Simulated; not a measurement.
# Molecular dynamics of C3H9B (part 1 of 3)

- system: C3H9B
- method: RKS PBE/6-31G*

It belongs to a series of runs on one base structure; here: dynamics from the highest image of the converged band. Figures and captions count atoms from 1; the log counts them from 0 in places.

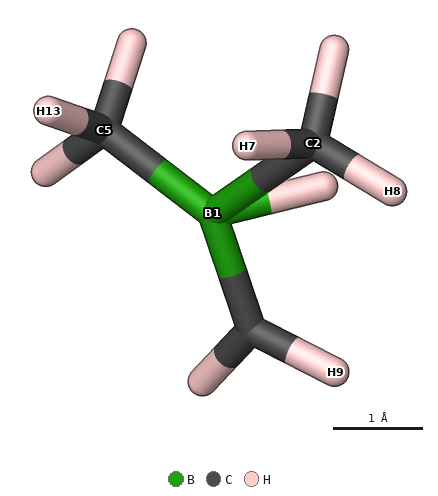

The input geometry (stick view, seen at a tilt; atoms are numbered from 1 in the order of the input). Bond lengths as drawn: B–C 1.46 to 1.81 Å, B–H 1.29 Å and C–H 1.10 to 1.11 Å.

## Input file
```yaml
crystal:
  periodic: [false, false, false]
  atoms:
    - { symbol: B, position_ang: [-0.311989, 0.061427, -0.129888] }
    - { symbol: C, position_ang: [1.092316, 0.340039, 0.97011] }
    - { symbol: C, position_ang: [-1.594413, 0.429454, 0.45064] }
    - { symbol: H, position_ang: [-0.072706, -0.399818, 1.055732] }
    - { symbol: C, position_ang: [0.132522, -0.614071, -1.491275] }
    - { symbol: H, position_ang: [1.816862, -0.485451, 1.050276] }
    - { symbol: H, position_ang: [1.527365, 1.09989, 0.298599] }
    - { symbol: H, position_ang: [0.935713, 0.815144, 1.952386] }
    - { symbol: H, position_ang: [-1.717406, 0.837036, 1.462956] }
    - { symbol: H, position_ang: [-2.549057, 0.272227, -0.071737] }
    - { symbol: H, position_ang: [-0.741962, -0.82731, -2.129728] }
    - { symbol: H, position_ang: [0.673511, -1.566981, -1.341947] }
    - { symbol: H, position_ang: [0.809246, 0.038415, -2.076123] }
basis:
  gaussian: { orbitals: "6-31G*" }
hamiltonian:
  xc: pbe
md:
  timestep: 0.5
  n_steps: 200
  ensemble: nve
  temperature: 100.0
  initial_velocities: maxwell_boltzmann
  seed: 9539
```

Run on 2 threads of Arm Neoverse V1, 24 GiB of memory available, shared host.

Run as:
```bash
dft run input.yaml --threads 2 --pin off --max-ram 3072MiB --backend cpu --events-out ev --progress --plain --runs-dir out
```

## Output
```
Engine: dft, aarch64-unknown-linux-gnu
Functional definition: PBE
  parameter kappa = 0.804
  parameter beta = 0.06672455060314922
  exchange = pbe_x(kappa = kappa, mu = beta*pi^2/3)
  correlation = pbe_c(beta = beta)
1046 factors; their error is unknown
mean field evaluation 1: about -3913.8980 eV, gradient 6.9e1 eV
mean field evaluation 2: about -3899.2888 eV, gradient 9.3e1 eV
mean field evaluation 4: about -3925.7157 eV, gradient 8.2e0 eV
mean field evaluation 8: about -3925.8932 eV, gradient 1.3e-1 eV
mean field evaluation 16: about -3925.8240 eV, gradient 2.2e-4 eV
mean field -3925.82400143 eV, -144.2713710336 hartree, gradient 4.3e-5 eV, S^2 0.000000; 0 other end points of the search recorded, 0 dependent functions left out
the calculation of the forces begins
reference -3925.82402397 eV, -144.2713718617 hartree; 16, 16 occupied and 62, 62 virtual orbitals, 1046 factors
md step     0: t =     0.00 fs  T =   100.0 K  F+E_penalty+E_count = -3925.82400143 eV  E_kin = 0.142186 eV  conserved = -3925.68181543 eV  (27 SCF iters)
these checks for a lower state are left out or cut short: starts, cluster_reference, orbital_swaps, neighbouring_geometries, increment
1046 factors; their error is unknown
mean field -3925.82087362 eV, -144.2712560887 hartree, gradient 2.6e-5 eV, S^2 0.000000; 0 other end points of the search recorded, 0 dependent functions left out
the calculation of the forces begins
reference -3925.82089618 eV, -144.2712569175 hartree; 16, 16 occupied and 62, 62 virtual orbitals, 1046 factors
md step     1: t =     0.50 fs  T =    97.8 K  F+E_penalty+E_count = -3925.82087362 eV  E_kin = 0.139109 eV  conserved = -3925.68176429 eV  (30 SCF iters)
[... from here on the SCF iterations and repeated set-up lines of each step are left out, up to the last step ...]
md step     2: t =     1.00 fs  T =    91.9 K  F+E_penalty+E_count = -3925.81225201 eV  E_kin = 0.130613 eV  conserved = -3925.68163900 eV  (30 SCF iters)
md step     3: t =     1.50 fs  T =    83.4 K  F+E_penalty+E_count = -3925.80008721 eV  E_kin = 0.118610 eV  conserved = -3925.68147767 eV  (30 SCF iters)
md step     4: t =     2.00 fs  T =    74.3 K  F+E_penalty+E_count = -3925.78690903 eV  E_kin = 0.105585 eV  conserved = -3925.68132450 eV  (30 SCF iters)
md step     5: t =     2.50 fs  T =    66.0 K  F+E_penalty+E_count = -3925.77512920 eV  E_kin = 0.093912 eV  conserved = -3925.68121764 eV  (31 SCF iters)
md step     6: t =     3.00 fs  T =    60.0 K  F+E_penalty+E_count = -3925.76643600 eV  E_kin = 0.085256 eV  conserved = -3925.68118021 eV  (30 SCF iters)
md step     7: t =     3.50 fs  T =    56.4 K  F+E_penalty+E_count = -3925.76142559 eV  E_kin = 0.080210 eV  conserved = -3925.68121566 eV  (30 SCF iters)
md step     8: t =     4.00 fs  T =    55.0 K  F+E_penalty+E_count = -3925.75954564 eV  E_kin = 0.078238 eV  conserved = -3925.68130787 eV  (30 SCF iters)
md step     9: t =     4.50 fs  T =    54.8 K  F+E_penalty+E_count = -3925.75934964 eV  E_kin = 0.077924 eV  conserved = -3925.68142605 eV  (30 SCF iters)
md step    10: t =     5.00 fs  T =    54.5 K  F+E_penalty+E_count = -3925.75898997 eV  E_kin = 0.077458 eV  conserved = -3925.68153152 eV  (31 SCF iters)
md step    11: t =     5.50 fs  T =    52.9 K  F+E_penalty+E_count = -3925.75683025 eV  E_kin = 0.075242 eV  conserved = -3925.68158797 eV  (30 SCF iters)
md step    12: t =     6.00 fs  T =    49.5 K  F+E_penalty+E_count = -3925.75201932 eV  E_kin = 0.070448 eV  conserved = -3925.68157115 eV  (30 SCF iters)
md step    13: t =     6.50 fs  T =    44.6 K  F+E_penalty+E_count = -3925.74486158 eV  E_kin = 0.063383 eV  conserved = -3925.68147898 eV  (31 SCF iters)
md step    14: t =     7.00 fs  T =    39.0 K  F+E_penalty+E_count = -3925.73683550 eV  E_kin = 0.055499 eV  conserved = -3925.68133626 eV  (30 SCF iters)
md step    15: t =     7.50 fs  T =    34.5 K  F+E_penalty+E_count = -3925.73019352 eV  E_kin = 0.049003 eV  conserved = -3925.68119051 eV  (30 SCF iters)
md step    16: t =     8.00 fs  T =    32.4 K  F+E_penalty+E_count = -3925.72721682 eV  E_kin = 0.046120 eV  conserved = -3925.68109660 eV  (30 SCF iters)
md step    17: t =     8.50 fs  T =    33.9 K  F+E_penalty+E_count = -3925.72936440 eV  E_kin = 0.048269 eV  conserved = -3925.68109505 eV  (27 SCF iters)
md step    18: t =     9.00 fs  T =    39.0 K  F+E_penalty+E_count = -3925.73665201 eV  E_kin = 0.055459 eV  conserved = -3925.68119338 eV  (30 SCF iters)
md step    19: t =     9.50 fs  T =    46.5 K  F+E_penalty+E_count = -3925.74754101 eV  E_kin = 0.066180 eV  conserved = -3925.68136115 eV  (30 SCF iters)
md step    20: t =    10.00 fs  T =    54.8 K  F+E_penalty+E_count = -3925.75940789 eV  E_kin = 0.077865 eV  conserved = -3925.68154280 eV  (30 SCF iters)
md step    21: t =    10.50 fs  T =    61.7 K  F+E_penalty+E_count = -3925.76940356 eV  E_kin = 0.087723 eV  conserved = -3925.68168022 eV  (30 SCF iters)
md step    22: t =    11.00 fs  T =    65.8 K  F+E_penalty+E_count = -3925.77535552 eV  E_kin = 0.093621 eV  conserved = -3925.68173471 eV  (31 SCF iters)
md step    23: t =    11.50 fs  T =    66.6 K  F+E_penalty+E_count = -3925.77637848 eV  E_kin = 0.094681 eV  conserved = -3925.68169789 eV  (31 SCF iters)
md step    24: t =    12.00 fs  T =    64.3 K  F+E_penalty+E_count = -3925.77301658 eV  E_kin = 0.091426 eV  conserved = -3925.68159035 eV  (30 SCF iters)
md step    25: t =    12.50 fs  T =    60.1 K  F+E_penalty+E_count = -3925.76693203 eV  E_kin = 0.085481 eV  conserved = -3925.68145115 eV  (30 SCF iters)
md step    26: t =    13.00 fs  T =    55.5 K  F+E_penalty+E_count = -3925.76029995 eV  E_kin = 0.078976 eV  conserved = -3925.68132351 eV  (31 SCF iters)
md step    27: t =    13.50 fs  T =    52.0 K  F+E_penalty+E_count = -3925.75512843 eV  E_kin = 0.073886 eV  conserved = -3925.68124220 eV  (31 SCF iters)
md step    28: t =    14.00 fs  T =    50.3 K  F+E_penalty+E_count = -3925.75270340 eV  E_kin = 0.071477 eV  conserved = -3925.68122612 eV  (30 SCF iters)
md step    29: t =    14.50 fs  T =    50.6 K  F+E_penalty+E_count = -3925.75328673 eV  E_kin = 0.072012 eV  conserved = -3925.68127489 eV  (30 SCF iters)
md step    30: t =    15.00 fs  T =    52.6 K  F+E_penalty+E_count = -3925.75611558 eV  E_kin = 0.074744 eV  conserved = -3925.68137162 eV  (31 SCF iters)
md step    31: t =    15.50 fs  T =    55.0 K  F+E_penalty+E_count = -3925.75967127 eV  E_kin = 0.078184 eV  conserved = -3925.68148723 eV  (30 SCF iters)
md step    32: t =    16.00 fs  T =    56.7 K  F+E_penalty+E_count = -3925.76214200 eV  E_kin = 0.080554 eV  conserved = -3925.68158754 eV  (31 SCF iters)
md step    33: t =    16.50 fs  T =    56.5 K  F+E_penalty+E_count = -3925.76197029 eV  E_kin = 0.080330 eV  conserved = -3925.68164029 eV  (31 SCF iters)
md step    34: t =    17.00 fs  T =    54.0 K  F+E_penalty+E_count = -3925.75836204 eV  E_kin = 0.076738 eV  conserved = -3925.68162374 eV  (31 SCF iters)
md step    35: t =    17.50 fs  T =    49.3 K  F+E_penalty+E_count = -3925.75161985 eV  E_kin = 0.070084 eV  conserved = -3925.68153536 eV  (28 SCF iters)
md step    36: t =    18.00 fs  T =    43.4 K  F+E_penalty+E_count = -3925.74317145 eV  E_kin = 0.061775 eV  conserved = -3925.68139629 eV  (31 SCF iters)
md step    37: t =    18.50 fs  T =    38.0 K  F+E_penalty+E_count = -3925.73522343 eV  E_kin = 0.053974 eV  conserved = -3925.68124938 eV  (31 SCF iters)
md step    38: t =    19.00 fs  T =    34.4 K  F+E_penalty+E_count = -3925.73008542 eV  E_kin = 0.048939 eV  conserved = -3925.68114640 eV  (31 SCF iters)
md step    39: t =    19.50 fs  T =    33.9 K  F+E_penalty+E_count = -3925.72936594 eV  E_kin = 0.048238 eV  conserved = -3925.68112809 eV  (31 SCF iters)
md step    40: t =    20.00 fs  T =    36.7 K  F+E_penalty+E_count = -3925.73334722 eV  E_kin = 0.052142 eV  conserved = -3925.68120559 eV  (31 SCF iters)
md step    41: t =    20.50 fs  T =    41.8 K  F+E_penalty+E_count = -3925.74081880 eV  E_kin = 0.059465 eV  conserved = -3925.68135355 eV  (31 SCF iters)
md step    42: t =    21.00 fs  T =    47.8 K  F+E_penalty+E_count = -3925.74946811 eV  E_kin = 0.067948 eV  conserved = -3925.68152058 eV  (31 SCF iters)
md step    43: t =    21.50 fs  T =    52.8 K  F+E_penalty+E_count = -3925.75667358 eV  E_kin = 0.075023 eV  conserved = -3925.68165070 eV  (31 SCF iters)
md step    44: t =    22.00 fs  T =    55.3 K  F+E_penalty+E_count = -3925.76037326 eV  E_kin = 0.078668 eV  conserved = -3925.68170508 eV  (31 SCF iters)
md step    45: t =    22.50 fs  T =    54.9 K  F+E_penalty+E_count = -3925.75967581 eV  E_kin = 0.078002 eV  conserved = -3925.68167388 eV  (31 SCF iters)
md step    46: t =    23.00 fs  T =    51.7 K  F+E_penalty+E_count = -3925.75502475 eV  E_kin = 0.073449 eV  conserved = -3925.68157572 eV  (32 SCF iters)
md step    47: t =    23.50 fs  T =    46.8 K  F+E_penalty+E_count = -3925.74792172 eV  E_kin = 0.066475 eV  conserved = -3925.68144711 eV  (32 SCF iters)
md step    48: t =    24.00 fs  T =    41.5 K  F+E_penalty+E_count = -3925.74036542 eV  E_kin = 0.059038 eV  conserved = -3925.68132779 eV  (32 SCF iters)
md step    49: t =    24.50 fs  T =    37.3 K  F+E_penalty+E_count = -3925.73422472 eV  E_kin = 0.052975 eV  conserved = -3925.68124961 eV  (32 SCF iters)
md step    50: t =    25.00 fs  T =    34.8 K  F+E_penalty+E_count = -3925.73073255 eV  E_kin = 0.049503 eV  conserved = -3925.68122917 eV  (32 SCF iters)
md step    51: t =    25.50 fs  T =    34.4 K  F+E_penalty+E_count = -3925.73021608 eV  E_kin = 0.048950 eV  conserved = -3925.68126648 eV  (32 SCF iters)
md step    52: t =    26.00 fs  T =    35.7 K  F+E_penalty+E_count = -3925.73209067 eV  E_kin = 0.050743 eV  conserved = -3925.68134720 eV  (32 SCF iters)
md step    53: t =    26.50 fs  T =    37.7 K  F+E_penalty+E_count = -3925.73508391 eV  E_kin = 0.053636 eV  conserved = -3925.68144744 eV  (29 SCF iters)
md step    54: t =    27.00 fs  T =    39.4 K  F+E_penalty+E_count = -3925.73761903 eV  E_kin = 0.056081 eV  conserved = -3925.68153851 eV  (33 SCF iters)
md step    55: t =    27.50 fs  T =    39.9 K  F+E_penalty+E_count = -3925.73827464 eV  E_kin = 0.056682 eV  conserved = -3925.68159272 eV  (32 SCF iters)
md step    56: t =    28.00 fs  T =    38.4 K  F+E_penalty+E_count = -3925.73622433 eV  E_kin = 0.054634 eV  conserved = -3925.68158993 eV  (32 SCF iters)
md step    57: t =    28.50 fs  T =    35.2 K  F+E_penalty+E_count = -3925.73154789 eV  E_kin = 0.050023 eV  conserved = -3925.68152477 eV  (31 SCF iters)
md step    58: t =    29.00 fs  T =    30.9 K  F+E_penalty+E_count = -3925.72530323 eV  E_kin = 0.043891 eV  conserved = -3925.68141197 eV  (30 SCF iters)
md step    59: t =    29.50 fs  T =    26.7 K  F+E_penalty+E_count = -3925.71928322 eV  E_kin = 0.037998 eV  conserved = -3925.68128549 eV  (31 SCF iters)
md step    60: t =    30.00 fs  T =    24.1 K  F+E_penalty+E_count = -3925.71547594 eV  E_kin = 0.034286 eV  conserved = -3925.68118968 eV  (32 SCF iters)
md step    61: t =    30.50 fs  T =    24.1 K  F+E_penalty+E_count = -3925.71537592 eV  E_kin = 0.034214 eV  conserved = -3925.68116237 eV  (32 SCF iters)
md step    62: t =    31.00 fs  T =    26.9 K  F+E_penalty+E_count = -3925.71940532 eV  E_kin = 0.038188 eV  conserved = -3925.68121735 eV  (31 SCF iters)
md step    63: t =    31.50 fs  T =    31.9 K  F+E_penalty+E_count = -3925.72670415 eV  E_kin = 0.045367 eV  conserved = -3925.68133699 eV  (31 SCF iters)
md step    64: t =    32.00 fs  T =    37.9 K  F+E_penalty+E_count = -3925.73540496 eV  E_kin = 0.053926 eV  conserved = -3925.68147863 eV  (31 SCF iters)
md step    65: t =    32.50 fs  T =    43.4 K  F+E_penalty+E_count = -3925.74328833 eV  E_kin = 0.061695 eV  conserved = -3925.68159343 eV  (31 SCF iters)
md step    66: t =    33.00 fs  T =    47.0 K  F+E_penalty+E_count = -3925.74853866 eV  E_kin = 0.066893 eV  conserved = -3925.68164612 eV  (31 SCF iters)
md step    67: t =    33.50 fs  T =    48.3 K  F+E_penalty+E_count = -3925.75029572 eV  E_kin = 0.068669 eV  conserved = -3925.68162681 eV  (32 SCF iters)
md step    68: t =    34.00 fs  T =    47.3 K  F+E_penalty+E_count = -3925.74881872 eV  E_kin = 0.067268 eV  conserved = -3925.68155092 eV  (31 SCF iters)
md step    69: t =    34.50 fs  T =    44.9 K  F+E_penalty+E_count = -3925.74526107 eV  E_kin = 0.063812 eV  conserved = -3925.68144887 eV  (31 SCF iters)
md step    70: t =    35.00 fs  T =    42.1 K  F+E_penalty+E_count = -3925.74120238 eV  E_kin = 0.059849 eV  conserved = -3925.68135382 eV  (31 SCF iters)
md step    71: t =    35.50 fs  T =    40.0 K  F+E_penalty+E_count = -3925.73813153 eV  E_kin = 0.056841 eV  conserved = -3925.68129081 eV  (31 SCF iters)
md step    72: t =    36.00 fs  T =    39.2 K  F+E_penalty+E_count = -3925.73704454 eV  E_kin = 0.055772 eV  conserved = -3925.68127266 eV  (29 SCF iters)
md step    73: t =    36.50 fs  T =    40.0 K  F+E_penalty+E_count = -3925.73823653 eV  E_kin = 0.056937 eV  conserved = -3925.68129909 eV  (30 SCF iters)
md step    74: t =    37.00 fs  T =    42.2 K  F+E_penalty+E_count = -3925.74129780 eV  E_kin = 0.059938 eV  conserved = -3925.68135966 eV  (29 SCF iters)
md step    75: t =    37.50 fs  T =    44.9 K  F+E_penalty+E_count = -3925.74527609 eV  E_kin = 0.063839 eV  conserved = -3925.68143741 eV  (30 SCF iters)
md step    76: t =    38.00 fs  T =    47.4 K  F+E_penalty+E_count = -3925.74895324 eV  E_kin = 0.067442 eV  conserved = -3925.68151092 eV  (30 SCF iters)
md step    77: t =    38.50 fs  T =    49.0 K  F+E_penalty+E_count = -3925.75118805 eV  E_kin = 0.069630 eV  conserved = -3925.68155852 eV  (31 SCF iters)
md step    78: t =    39.00 fs  T =    49.0 K  F+E_penalty+E_count = -3925.75126300 eV  E_kin = 0.069701 eV  conserved = -3925.68156242 eV  (31 SCF iters)
md step    79: t =    39.50 fs  T =    47.6 K  F+E_penalty+E_count = -3925.74915863 eV  E_kin = 0.067644 eV  conserved = -3925.68151512 eV  (32 SCF iters)
md step    80: t =    40.00 fs  T =    45.2 K  F+E_penalty+E_count = -3925.74565910 eV  E_kin = 0.064234 eV  conserved = -3925.68142527 eV  (31 SCF iters)
md step    81: t =    40.50 fs  T =    42.8 K  F+E_penalty+E_count = -3925.74220571 eV  E_kin = 0.060887 eV  conserved = -3925.68131843 eV  (31 SCF iters)
md step    82: t =    41.00 fs  T =    41.7 K  F+E_penalty+E_count = -3925.74048675 eV  E_kin = 0.059255 eV  conserved = -3925.68123158 eV  (31 SCF iters)
md step    83: t =    41.50 fs  T =    42.7 K  F+E_penalty+E_count = -3925.74186402 eV  E_kin = 0.060665 eV  conserved = -3925.68119893 eV  (31 SCF iters)
md step    84: t =    42.00 fs  T =    46.1 K  F+E_penalty+E_count = -3925.74684998 eV  E_kin = 0.065614 eV  conserved = -3925.68123608 eV  (32 SCF iters)
md step    85: t =    42.50 fs  T =    51.7 K  F+E_penalty+E_count = -3925.75487113 eV  E_kin = 0.073540 eV  conserved = -3925.68133153 eV  (31 SCF iters)
md step    86: t =    43.00 fs  T =    58.4 K  F+E_penalty+E_count = -3925.76444457 eV  E_kin = 0.082993 eV  conserved = -3925.68145170 eV  (30 SCF iters)
md step    87: t =    43.50 fs  T =    64.8 K  F+E_penalty+E_count = -3925.77369738 eV  E_kin = 0.092142 eV  conserved = -3925.68155542 eV  (31 SCF iters)
md step    88: t =    44.00 fs  T =    69.9 K  F+E_penalty+E_count = -3925.78099997 eV  E_kin = 0.099388 eV  conserved = -3925.68161196 eV  (30 SCF iters)
md step    89: t =    44.50 fs  T =    73.0 K  F+E_penalty+E_count = -3925.78544558 eV  E_kin = 0.103834 eV  conserved = -3925.68161168 eV  (31 SCF iters)
md step    90: t =    45.00 fs  T =    74.2 K  F+E_penalty+E_count = -3925.78701322 eV  E_kin = 0.105448 eV  conserved = -3925.68156512 eV  (30 SCF iters)
md step    91: t =    45.50 fs  T =    73.8 K  F+E_penalty+E_count = -3925.78641524 eV  E_kin = 0.104920 eV  conserved = -3925.68149506 eV  (29 SCF iters)
md step    92: t =    46.00 fs  T =    72.7 K  F+E_penalty+E_count = -3925.78475092 eV  E_kin = 0.103325 eV  conserved = -3925.68142574 eV  (30 SCF iters)
md step    93: t =    46.50 fs  T =    71.6 K  F+E_penalty+E_count = -3925.78312692 eV  E_kin = 0.101752 eV  conserved = -3925.68137541 eV  (30 SCF iters)
md step    94: t =    47.00 fs  T =    71.0 K  F+E_penalty+E_count = -3925.78236402 eV  E_kin = 0.101011 eV  conserved = -3925.68135350 eV  (32 SCF iters)
md step    95: t =    47.50 fs  T =    71.4 K  F+E_penalty+E_count = -3925.78284061 eV  E_kin = 0.101480 eV  conserved = -3925.68136082 eV  (31 SCF iters)
md step    96: t =    48.00 fs  T =    72.5 K  F+E_penalty+E_count = -3925.78447046 eV  E_kin = 0.103078 eV  conserved = -3925.68139202 eV  (32 SCF iters)
md step    97: t =    48.50 fs  T =    74.1 K  F+E_penalty+E_count = -3925.78678615 eV  E_kin = 0.105349 eV  conserved = -3925.68143709 eV  (31 SCF iters)
md step    98: t =    49.00 fs  T =    75.7 K  F+E_penalty+E_count = -3925.78910226 eV  E_kin = 0.107620 eV  conserved = -3925.68148214 eV  (31 SCF iters)
md step    99: t =    49.50 fs  T =    76.8 K  F+E_penalty+E_count = -3925.79073784 eV  E_kin = 0.109226 eV  conserved = -3925.68151183 eV  (31 SCF iters)
md step   100: t =    50.00 fs  T =    77.2 K  F+E_penalty+E_count = -3925.79126480 eV  E_kin = 0.109754 eV  conserved = -3925.68151126 eV  (31 SCF iters)
md step   101: t =    50.50 fs  T =    76.8 K  F+E_penalty+E_count = -3925.79073311 eV  E_kin = 0.109260 eV  conserved = -3925.68147261 eV  (31 SCF iters)
md step   102: t =    51.00 fs  T =    76.2 K  F+E_penalty+E_count = -3925.78978706 eV  E_kin = 0.108387 eV  conserved = -3925.68139959 eV  (31 SCF iters)
md step   103: t =    51.50 fs  T =    76.2 K  F+E_penalty+E_count = -3925.78959465 eV  E_kin = 0.108284 eV  conserved = -3925.68131086 eV  (31 SCF iters)
md step   104: t =    52.00 fs  T =    77.6 K  F+E_penalty+E_count = -3925.79155194 eV  E_kin = 0.110316 eV  conserved = -3925.68123587 eV  (31 SCF iters)
md step   105: t =    52.50 fs  T =    81.3 K  F+E_penalty+E_count = -3925.79682699 eV  E_kin = 0.115623 eV  conserved = -3925.68120431 eV  (31 SCF iters)
md step   106: t =    53.00 fs  T =    87.7 K  F+E_penalty+E_count = -3925.80590843 eV  E_kin = 0.124676 eV  conserved = -3925.68123246 eV  (31 SCF iters)
md step   107: t =    53.50 fs  T =    96.4 K  F+E_penalty+E_count = -3925.81836353 eV  E_kin = 0.137049 eV  conserved = -3925.68131424 eV  (29 SCF iters)
md step   108: t =    54.00 fs  T =   106.6 K  F+E_penalty+E_count = -3925.83293424 eV  E_kin = 0.151511 eV  conserved = -3925.68142336 eV  (30 SCF iters)
```

Time and hardware: the PBE/6-31G* dynamics run behind this (13 atoms in its input) needed 4.4 min of wall time on 2 threads of Arm Neoverse V1. The machine was shared with other jobs. The program was a development build.
